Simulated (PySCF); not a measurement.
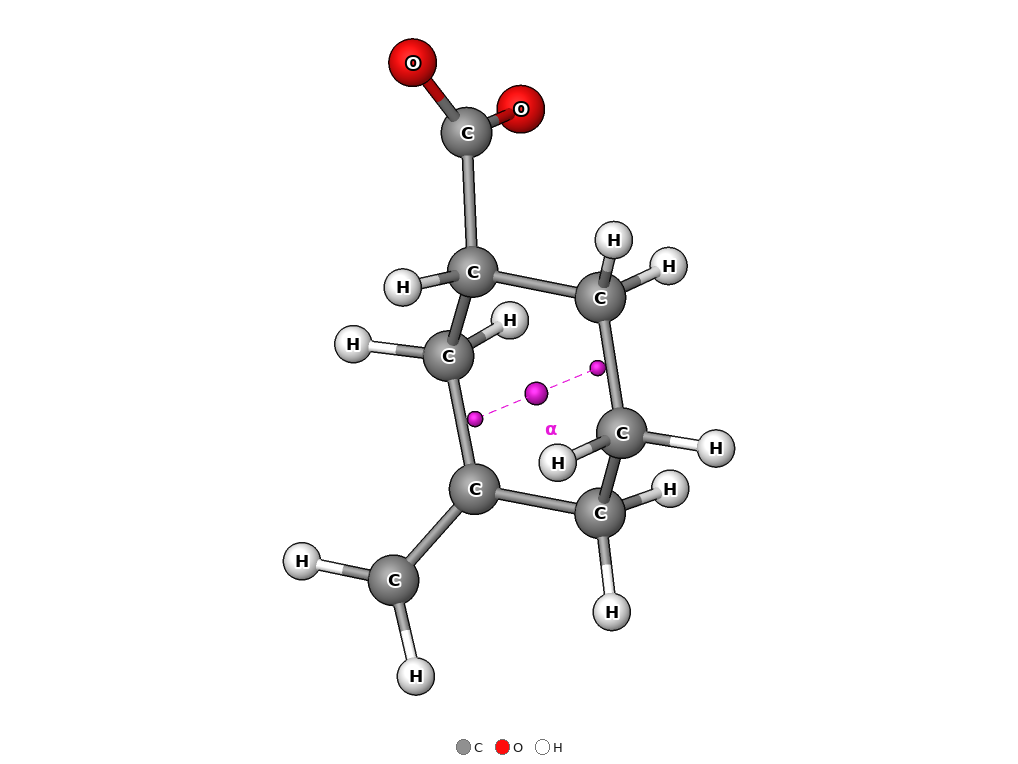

The small points mark where nucleus-independent chemical shifts (NICS) were computed: at the centre of each lettered ring and 1 Å above and below it. The species has charge −1 and is a spin singlet. The computed structure is the end point of a PBE0-D3(BJ)/def2-SVP optimisation. No frequency run is at hand to confirm it as a minimum. Properties computed with GIAO PBE0/pcSseg-1 NMR shielding, non-relativistic, IEF-PCM dimethylsulfoxide (PySCF 2.14.0).

Give NICS(0), NICS(1) and the out-of-plane component NICS(1)zz for each ring (means of the two sides).

| ring | members | NICS(0) | NICS(1) | NICS(1)zz |
| --- | --- | --- | --- | --- |
| α | C6 | −2.4 | −2.6 | 2.3 |

Values in ppm.

> What do the values say about the ring currents?

Ring α: weak, as in a non-aromatic ring. NICS is one index among several.

The PBE0/pcSseg-1 NMR shielding run behind this (21 atoms in its input) took 47 s (wall time) on one thread (processor not recorded).
